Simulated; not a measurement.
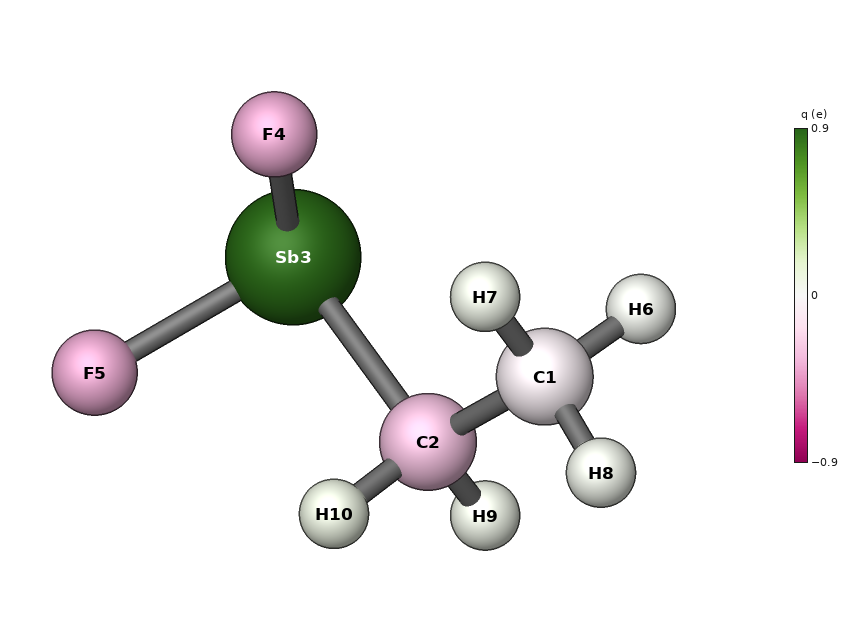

Atoms are coloured by their Mulliken charges. Computed geometry: PBE-D4/def2-SVP optimisation. No frequency run is at hand to confirm it as a minimum. Method: RKS PBE-D4/def2-SVP, core potentials on Sb.

List the Mulliken charges.

```json
{"atom": "C1", "value (e)": "−0.06"}
{"atom": "C2", "value (e)": "−0.31"}
{"atom": "Sb3", "value (e)": "0.87"}
{"atom": "F4", "value (e)": "−0.39"}
{"atom": "F5", "value (e)": "−0.39"}
{"atom": "H6", "value (e)": "0.03"}
{"atom": "H7", "value (e)": "0.06"}
{"atom": "H8", "value (e)": "0.04"}
{"atom": "H9", "value (e)": "0.06"}
{"atom": "H10", "value (e)": "0.08"}
```

Mulliken values depend strongly on the basis set and can even reverse the polarity of a bond.

Time and hardware: the run behind this (10 atoms in its input) took 21 s of wall time on 4 threads (processor not recorded). The program was a development build.
